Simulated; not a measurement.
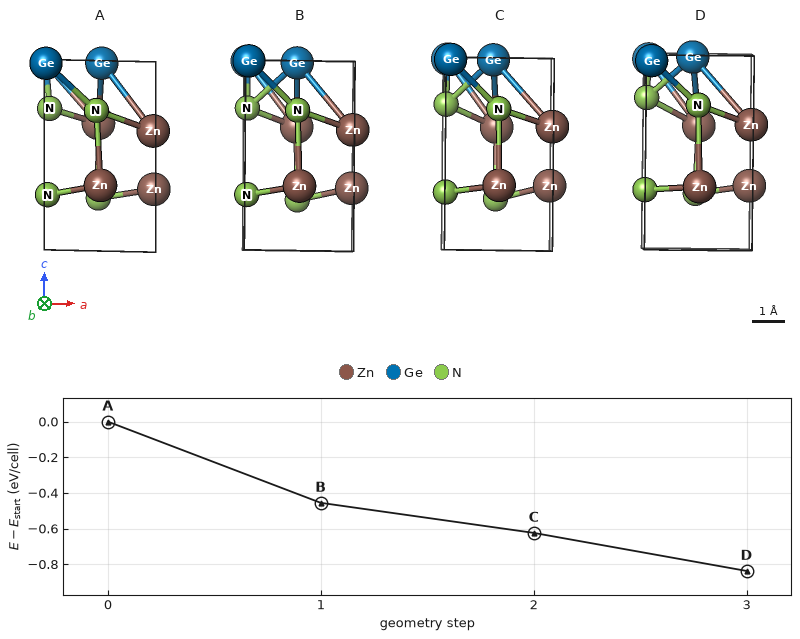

Frames of a relaxation of a crystal of Zn$_{2}$GeN$_{2}$ (a generated structure, set up in P1) (coarse preliminary run), marked on the history of the run. A ball-and-stick model of the cell of the calculation, seen along the b axis.

The calculation used an electronic-structure code, DFT PBE, scalar-relativistic, plane waves, PAW. Set-up: plane-wave cutoff 420 eV; k-point mesh 6 × 4 × 4; occupations gaussian; smearing width 0.2 eV; no spin polarisation; cell and atoms relaxed; force threshold 0.025 eV/Å; at most 60 steps.

Question: What happens along the run?

Answer: The run was cut off at its time limit before the relaxation converged, so the last structure is only a point on the way. The energy falls by 0.837 eV per cell of the calculation in 3 geometry steps. Largest force component: 1.6 eV/Å at the start, 0.43 eV/Å at the end. The pressure goes from −2.86 to 1.35 GPa. The largest move relative to the cell is that of a Zn atom, 0.26 Å roughly along [2 −1 −3]. By element the largest moves are Zn 0.26 Å, Ge 0.25 Å, N 0.23 Å. The volume changes by −3.6 %, with a 3.564 → 3.435 Å (−3.6 %), b 6.098 → 5.956 Å (−2.3 %), c 6.076 → 6.221 Å (+2.4 %), α 90.3° → 89.2°, β 91.3° → 89.9°, γ 88.6° → 90.3°. Among the contacts that change: Ge–N 2.426 → 2.149 Å, N–Zn 2.388 → 2.166 Å, N–Zn 1.917 → 2.136 Å, N–Zn 2.397 → 2.605 Å. Among the angles between lasting bonds that change: Zn–N–Zn 121.6° → 107.3°, Zn–N–Zn 117.8° → 105.1°, Zn–N–Zn 74.7° → 85.0°. The space group stays P1 (No. 1). From step 0 to 1: a Ge atom moves most (0.13 Å), volume −3.4 %, energy −0.455 eV per cell of the calculation. From step 1 to 2: a Ge atom moves most (0.10 Å), volume −0.6 %, energy −0.169 eV per cell of the calculation. From step 2 to 3: an N atom moves most (0.13 Å), volume +0.5 %, energy −0.213 eV per cell of the calculation.

| step | E − E(0), meV/atom | largest force component, eV/Å | pressure, GPa | volume, Å³/atom |
| --- | --- | --- | --- | --- |
| 0 | 0.00 | 1.5700 | -2.86 | 13.196 |
| 1 | -45.54 | 0.9097 | 0.15 | 12.748 |
| 2 | -62.39 | 0.3199 | 0.77 | 12.670 |
| 3 | -83.74 | 0.4304 | 1.35 | 12.727 |

Time and hardware: the PBE cell relaxation behind this (10 atoms in its input) was stopped at its time limit after 6.8 min of wall time on one thread of Intel Xeon at 2.5 GHz (Skylake/Cascade Lake), with a peak memory of 0.58 GiB. Launch command: `dft run input.yaml --threads 1 --pin off --max-ram 2560MiB --backend cpu --events-out ev --progress --plain --runs-dir out`. The host was shared, and the program was a development build.
